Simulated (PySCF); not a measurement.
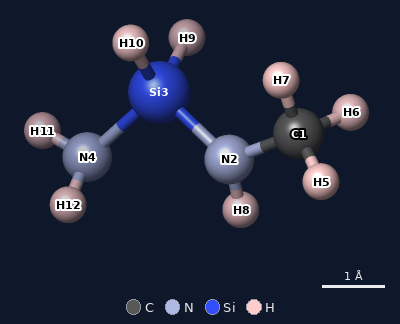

CH$_{8}$N$_{2}$Si, before the relaxation. A ball-and-stick model, seen at a tilt.

The start comes from GFN2-xTB. Its atoms were then displaced at random by about 0.01 Å.

The calculation used PySCF 2.14.0, density-fitted response routines, PBE0-D3(BJ)/def2-SVP geometry optimisation, gas phase.

```xyz
12

C    -1.8530   -0.2282    0.4340
N    -0.4941   -0.5458    0.2252
Si    0.7084    0.6429   -0.0345
N     2.1887   -0.3025   -0.2247
H    -2.5147   -1.0582    0.1637
H    -2.0973    0.0988    1.4602
H    -2.1189    0.6293   -0.2200
H    -0.2067   -1.3473    0.7607
H     1.0480    1.5587    1.1042
H     0.2578    1.4197   -1.1736
H     3.0070    0.1913   -0.3629
H     2.1143   -1.0868   -0.8471
```

> Where does the relaxation end?

After 10 geometry steps the energy has fallen by 0.233 eV. The atom that moves furthest after the best rigid fit is H8 (0.36 Å). By element the largest moves are H 0.36 Å, N 0.27 Å, Si 0.09 Å, C 0.06 Å. Some distances before and after: Si3–H10 1.450 → 1.502 Å, N4–H11 0.966 → 1.012 Å, Si3–N4 1.767 → 1.724 Å, C1–N2 1.411 → 1.440 Å. Bond angles that change, for instance: Si3–N4–H12 115.0° → 121.6°, N2–Si3–N4 103.5° → 108.0°, C1–N2–Si3 122.9° → 126.5°. Among other motions, groups turn about Si3–N4 by about 25°. The run took 82 s on 1 thread of Intel(R) Xeon(R) Processor @ 2.50GHz (shared host).

History of the run:

| step | E − E(0), eV |
| --- | --- |
| 0 | 0.0000 |
| 1 | -0.1836 |
| 2 | -0.2017 |
| 3 | -0.2126 |
| 4 | -0.2208 |
| 5 | -0.2279 |
| 6 | -0.2310 |
| 7 | -0.2319 |
| 8 | -0.2323 |
| 9 | -0.2327 |
| 10 | -0.2330 |

Final geometry:

```xyz
12

C    -1.9023   -0.2386    0.3943
N    -0.4843   -0.4736    0.4876
Si    0.7685    0.6196    0.0291
N     2.1547   -0.3102   -0.4028
H    -2.4488   -1.1474    0.0863
H    -2.3627    0.1199    1.3356
H    -2.1021    0.5279   -0.3711
H    -0.2264   -1.2407    1.0991
H     1.2974    1.5538    1.0805
H     0.1276    1.4671   -1.0326
H     3.0834    0.0615   -0.2475
H     2.1346   -0.9676   -1.1734
```

The end point in the same view:

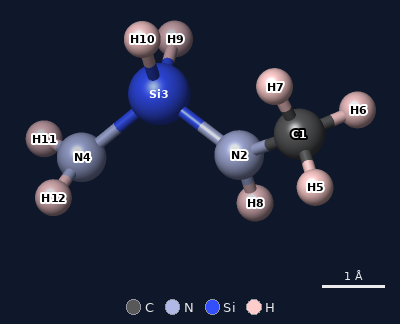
